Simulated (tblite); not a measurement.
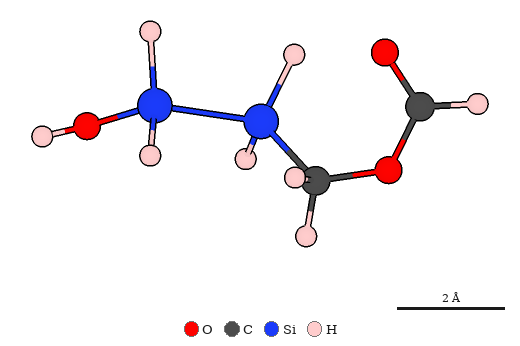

Starting structure of C2H8O3Si2. Style: ball-and-stick. Shown face on.

Computed with tblite, GFN2-xTB geometry optimisation, gas phase.

```xyz
15

O    -2.3139   -0.3060    1.3289
C    -2.9330   -0.3647    0.2185
O    -2.3476   -0.0416   -0.9841
C    -1.0381    0.4098   -1.0812
Si    0.2542   -0.7571   -0.4606
Si    2.0110    0.4092    0.2886
O     3.4678   -0.0923   -0.4552
H    -3.9686   -0.7004    0.1877
H    -0.8862    1.4004   -0.5739
H    -0.8572    0.6127   -2.1483
H     0.7763   -1.5258   -1.6215
H    -0.1973   -1.7568    0.4960
H     2.0589    0.3118    1.7749
H     1.7989    1.8055   -0.1004
H     4.1702    0.6032   -0.3970
```

Q: What does the optimiser find from here?

A: H8 moves most after the best rigid fit: 1.26 Å. Largest moves by element: H 1.26 Å, O 1.12 Å, C 0.78 Å, Si 0.42 Å. Among the contacts that change: O1–Si5 3.162 → 2.528 Å, C4–Si5 1.848 → 1.934 Å, Si6–O7 1.711 → 1.631 Å, C2–O3 1.376 → 1.296 Å. Among the angles between lasting bonds that change: Si5–Si6–O7 111.7° → 99.5°, Si5–Si6–H13 109.0° → 119.7°, Si6–O7–H15 111.9° → 122.3°. Among other motions, groups turn about C4–Si5 by about 55°, O3–C4 by about 35°, Si5–Si6 by about 35°. Over 133 geometry steps the energy falls by 1.017 eV. The run took 0.95 s on 1 thread of Arm Neoverse V1, with other jobs on the host.

The structure at the end:

```xyz
15

O    -1.2056   -0.3707    1.1544
C    -2.2716   -0.2266    0.6130
O    -2.4686    0.0699   -0.6336
C    -1.3024    0.2691   -1.4487
Si    0.2879   -0.6639   -0.8645
Si    1.7164    0.5648    0.4445
O     3.0934   -0.2748    0.2008
H    -3.2339   -0.3349    1.1388
H    -1.1295    1.3471   -1.4954
H    -1.6048   -0.0585   -2.4411
H     0.8936   -0.8950   -2.2032
H    -0.1040   -2.0233   -0.4741
H     1.4727    0.6671    1.8866
H     1.9294    1.9581   -0.0023
H     3.9224   -0.0206    0.5971
```

The end point in the same view:

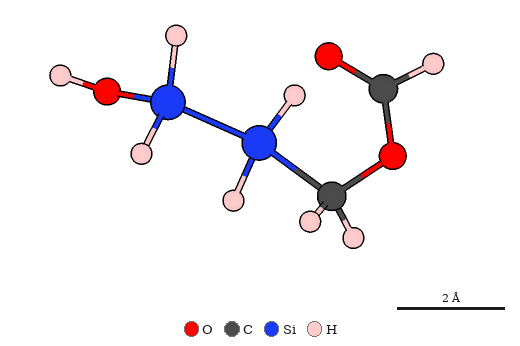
